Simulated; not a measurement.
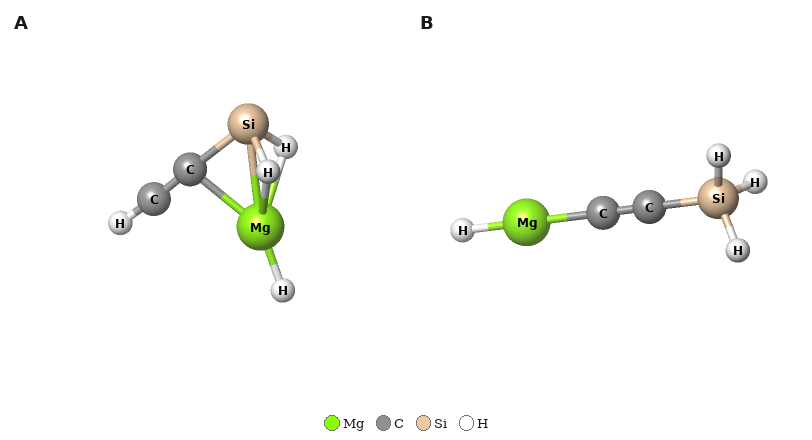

2 stationary structures of one formula. Geometries: PBE0-D4/def2-TZVP. Electronic energies: RHF-CCSD(T) (frozen core)/def2-TZVPP, without zero-point energy. No frequency run is at hand to confirm each as a minimum. Each is one conformer, not always the lowest.

**Which is lowest in energy, and by how much?**

B is lowest; A lies 56.3 kJ/mol above it (Cs).

Timing: of two timed runs behind this (CCSD(T)/def2-TZVPP; inputs of 8 atoms), the shorter took 70 s of wall time and the longer 78 s, on 2 threads of Arm Neoverse V1. The hosts were shared with other jobs. The program was a development build.
